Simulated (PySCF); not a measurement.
# Run report: CH₆N₂OSi₂, geometry relaxation

- system: CH₆N₂OSi₂, SMILES O=CN1[SiH2]N[SiH2]1
- method: PBE0-D3(BJ)/def2-SVP geometry optimisation, gas phase (PySCF 2.14.0)

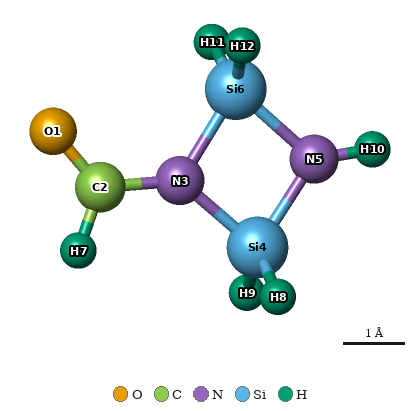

Fig. 1: The starting structure (ball-and-stick view, seen at a tilt; atoms are numbered from 1 in the order of the input).

### Summary

```csv
quantity,value
outcome,converged
total energy,−804.675531 hartree
dipole moment,4.08 D
point group,Cs
hardware,"1 CPU thread, shared host"
wall time,50 s
peak memory,0.51 GiB
```

### The input
```
{"job": {"xc": "PBE0", "basis": "def2-SVP", "d3": "d3bj", "grid": 1, "shake": 0.01, "kind": "geom"}, "charge": 0, "multiplicity": 1}
O      2.590650    -0.090380     1.070690
C      1.655470    -0.756650     0.661440
N      0.486910    -0.285300     0.188810
Si    -0.944130    -0.987570    -0.439150
N     -1.437690     0.672000    -0.586610
Si     0.021600     1.419470     0.047100
H      1.731680    -1.862200     0.650760
H     -0.745760    -1.682280    -1.702300
H     -1.699200    -1.747040     0.596190
H     -2.284020     1.095660    -0.904150
H     -0.146760     2.062750     1.348410
H      0.810960     2.133260    -0.940210
```

The first line tells a small driver script what to run in PySCF; the rest is the geometry in Å.

Launch command:
```bash
OMP_NUM_THREADS=1 python <driver script> task.json out
```

### Log
```
step   0  E = -804.66639347  max force = 0.041361
step   1  E = -804.67470708  max force = 0.013909
step   2  E = -804.67335728  max force = 0.023409
step   3  E = -804.67493453  max force = 0.009124
step   4  E = -804.67533779  max force = 0.005299
step   5  E = -804.67549988  max force = 0.001237
step   6  E = -804.67551736  max force = 0.001449
step   7  E = -804.67553071  max force = 0.000391
optimisation converged
```

### Trajectory as extended XYZ (Å, eV, eV/Å), 8 frames, from step=0 to step=7
```
12
Properties=species:S:1:pos:R:3:forces:R:3 step=0 energy=-21896.08785
O     2.5907   -0.0904    1.0707   -0.7162  -0.0022  -0.2700
C     1.6555   -0.7567    0.6614    1.1549  -0.0517   0.4090
N     0.4869   -0.2853    0.1888    2.1269   0.1469   0.8534
Si   -0.9441   -0.9876   -0.4391   -1.1290   0.7542   0.2629
N    -1.4377    0.6720   -0.5866   -0.3318   0.5062  -0.1680
Si    0.0216    1.4195    0.0471   -0.9553  -1.3024  -0.2346
H     1.7317   -1.8622    0.6508   -0.0260  -0.3671  -0.0009
H    -0.7458   -1.6823   -1.7023   -0.0465  -0.6099  -0.5021
H    -1.6992   -1.7470    0.5962   -0.0582  -0.3316  -0.1909
H    -2.2840    1.0957   -0.9042   -0.5453   0.1865  -0.2257
H    -0.1468    2.0627    1.3484    0.1027   0.4792   0.3517
H     0.8110    2.1333   -0.9402    0.4239   0.5920  -0.2847
12
Properties=species:S:1:pos:R:3:forces:R:3 step=1 energy=-21896.31407
O     2.5569    0.0684    1.1291    0.3797   0.0318   0.1106
C     1.7404   -0.7190    0.7176   -0.1889   0.0295   0.0189
N     0.5429   -0.3226    0.2139   -0.7152  -0.0478  -0.3194
Si   -0.9707   -0.9854   -0.4650    0.2017  -0.3108  -0.0273
N    -1.4948    0.6656   -0.6106    0.2662  -0.0891   0.1497
Si   -0.0230    1.3616    0.0481    0.1792   0.2003   0.0250
H     1.9042   -1.8241    0.7331    0.0097   0.0388  -0.0195
H    -0.7946   -1.7698   -1.7286    0.0457   0.1498  -0.0165
H    -1.7275   -1.8923    0.4514   -0.0197   0.1439   0.1040
H    -2.3536    1.0833   -0.9366   -0.0077  -0.0081  -0.0135
H    -0.1534    2.1143    1.3274   -0.0889  -0.0666   0.0310
H     0.7921    2.1955   -0.8840   -0.0619  -0.0718  -0.0430
12
Properties=species:S:1:pos:R:3:forces:R:3 step=2 energy=-21896.27734
O     2.6524   -0.0353    1.1390   -0.7121   0.5586  -0.2105
C     1.7305   -0.6981    0.7208    0.3836  -1.2037  -0.0808
N     0.5324   -0.2940    0.2151    0.4726   0.6673   0.3085
Si   -0.9564   -0.9912   -0.4565    0.0945  -0.1322  -0.0278
N    -1.4859    0.6551   -0.6077   -0.1308   0.0787  -0.0207
Si   -0.0346    1.3845    0.0449   -0.0581   0.1170  -0.0300
H     1.8272   -1.8097    0.7002   -0.0234  -0.1692   0.0450
H    -0.7592   -1.7599   -1.7228    0.0288   0.0613  -0.0086
H    -1.7094   -1.8843    0.4751    0.0011   0.0865   0.0550
H    -2.3493    1.0590   -0.9394   -0.0213  -0.0058  -0.0231
H    -0.1939    2.1316    1.3242   -0.0227  -0.0331   0.0172
H     0.7650    2.2178   -0.8971   -0.0123  -0.0254  -0.0243
12
Properties=species:S:1:pos:R:3:forces:R:3 step=3 energy=-21896.32026
O     2.6026    0.0188    1.1424   -0.2776   0.1883  -0.1489
C     1.7355   -0.7093    0.7169    0.1259  -0.4692   0.0845
N     0.5370   -0.3079    0.2124   -0.0265   0.2987   0.0114
Si   -0.9630   -0.9868   -0.4615    0.1217  -0.2762  -0.0386
N    -1.4913    0.6608   -0.6095    0.0577   0.0018   0.0622
Si   -0.0297    1.3727    0.0453    0.0834   0.1927   0.0088
H     1.8653   -1.8181    0.7161    0.0077  -0.0583  -0.0119
H    -0.7780   -1.7671   -1.7244    0.0401   0.1159  -0.0232
H    -1.7149   -1.8900    0.4618   -0.0154   0.1231   0.0874
H    -2.3531    1.0713   -0.9373   -0.0121  -0.0083  -0.0170
H    -0.1699    2.1244    1.3242   -0.0662  -0.0567   0.0270
H     0.7785    2.2067   -0.8905   -0.0386  -0.0518  -0.0416
12
Properties=species:S:1:pos:R:3:forces:R:3 step=4 energy=-21896.33124
O     2.5836    0.0262    1.1122   -0.0776  -0.1409   0.0162
C     1.7225   -0.7268    0.7149    0.0910   0.2496  -0.1147
N     0.5301   -0.2991    0.2129    0.2537  -0.2244   0.1665
Si   -0.9537   -0.9925   -0.4561    0.0156  -0.0813  -0.0403
N    -1.4768    0.6555   -0.6039   -0.2725   0.1177  -0.0831
Si   -0.0261    1.3825    0.0478    0.0435   0.0388   0.0350
H     1.8554   -1.8357    0.7128   -0.0165   0.0049   0.0451
H    -0.7557   -1.7541   -1.7248    0.0043   0.0181  -0.0282
H    -1.7087   -1.8785    0.4798   -0.0185   0.0520   0.0358
H    -2.3399    1.0610   -0.9350   -0.0069   0.0010  -0.0165
H    -0.1862    2.1243    1.3302   -0.0134  -0.0249   0.0092
H     0.7743    2.2126   -0.8948   -0.0027  -0.0105  -0.0251
12
Properties=species:S:1:pos:R:3:forces:R:3 step=5 energy=-21896.33565
O     2.5847    0.0314    1.1188    0.0342  -0.0251  -0.0238
C     1.7332   -0.7239    0.7104   -0.0389   0.0636   0.0620
N     0.5375   -0.3067    0.2110    0.0029  -0.0395  -0.0025
Si   -0.9546   -0.9909   -0.4582    0.0052  -0.0591  -0.0493
N    -1.4859    0.6577   -0.6064    0.0010   0.0146   0.0219
Si   -0.0261    1.3764    0.0465   -0.0128   0.0290   0.0107
H     1.8662   -1.8329    0.7254    0.0074   0.0060  -0.0237
H    -0.7604   -1.7478   -1.7310    0.0014   0.0081  -0.0075
H    -1.7119   -1.8707    0.4817   -0.0070   0.0334   0.0233
H    -2.3495    1.0638   -0.9362    0.0118  -0.0063  -0.0052
H    -0.1860    2.1125    1.3321   -0.0035  -0.0156   0.0057
H     0.7718    2.2068   -0.8984   -0.0018  -0.0092  -0.0114
12
Properties=species:S:1:pos:R:3:forces:R:3 step=6 energy=-21896.33612
O     2.5910    0.0336    1.1108    0.0046   0.0185   0.0299
C     1.7339   -0.7210    0.7143    0.0175  -0.0202  -0.0745
N     0.5376   -0.3082    0.2138   -0.0511   0.0206   0.0171
Si   -0.9547   -0.9920   -0.4579    0.0059  -0.0355  -0.0317
N    -1.4870    0.6568   -0.6077    0.0436  -0.0086   0.0323
Si   -0.0280    1.3750    0.0480   -0.0156   0.0207  -0.0011
H     1.8708   -1.8296    0.7227   -0.0077  -0.0022   0.0185
H    -0.7595   -1.7484   -1.7311    0.0007   0.0035   0.0031
H    -1.7155   -1.8656    0.4847   -0.0026   0.0182   0.0129
H    -2.3498    1.0625   -0.9397    0.0060  -0.0032  -0.0077
H    -0.1909    2.1079    1.3348    0.0017  -0.0073   0.0042
H     0.7709    2.2045   -0.8970   -0.0031  -0.0044  -0.0030
12
Properties=species:S:1:pos:R:3:forces:R:3 step=7 energy=-21896.33649
O     2.5908    0.0347    1.1114   -0.0024   0.0127   0.0012
C     1.7348   -0.7194    0.7110    0.0004  -0.0189  -0.0160
N     0.5374   -0.3071    0.2124    0.0036   0.0062   0.0187
Si   -0.9535   -0.9937   -0.4581    0.0069  -0.0078  -0.0201
N    -1.4857    0.6551   -0.6069   -0.0013   0.0016   0.0094
Si   -0.0290    1.3758    0.0482   -0.0095   0.0049   0.0016
H     1.8702   -1.8282    0.7221    0.0020  -0.0020   0.0014
H    -0.7585   -1.7494   -1.7315   -0.0019  -0.0037   0.0047
H    -1.7144   -1.8633    0.4879   -0.0008   0.0063   0.0054
H    -2.3486    1.0596   -0.9396   -0.0009   0.0002  -0.0090
H    -0.1927    2.1058    1.3365    0.0044  -0.0009   0.0015
H     0.7682    2.2057   -0.8978   -0.0008   0.0014   0.0012
```

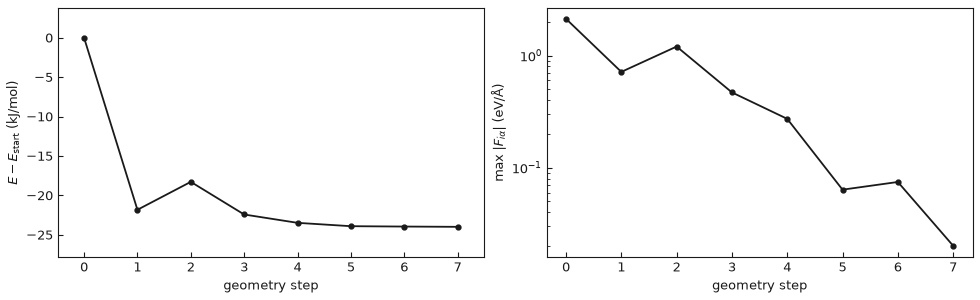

Fig. 2: Progress of the relaxation, step by step (steps are counted from 0).

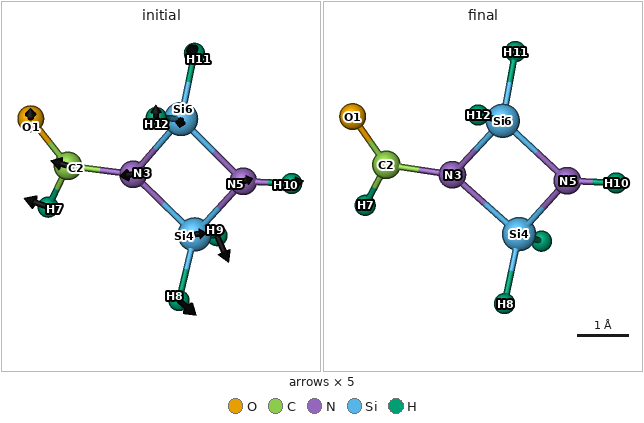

Fig. 3: Before (left) and after (right) the relaxation, at one scale (ball-and-stick view, seen at a tilt). The black arrows give the displacements, magnified 5 times. The energy falls by 24.0 kJ/mol in 7 geometry steps. The largest force component goes from 2.1 to 0.02 eV/Å. H9 moves most after the best rigid fit: 0.12 Å. Largest moves by element: H 0.12 Å, C 0.07 Å, N 0.06 Å, O 0.05 Å, Si 0.05 Å. Among the contacts that change: N3–Si4 1.713 → 1.773 Å, Si4–H8 1.455 → 1.494 Å, Si6–H12 1.452 → 1.490 Å, C2–N3 1.346 → 1.361 Å. Among the angles that change: H11–Si6–H12 116.9° → 109.6°, H8–Si4–H9 115.4° → 108.2°, Si4–N3–Si6 98.4° → 93.6°. (Atoms are counted from 1 in the order of the input.)

Hardware used: one thread of Arm Neoverse V2. The machine was shared with other jobs.
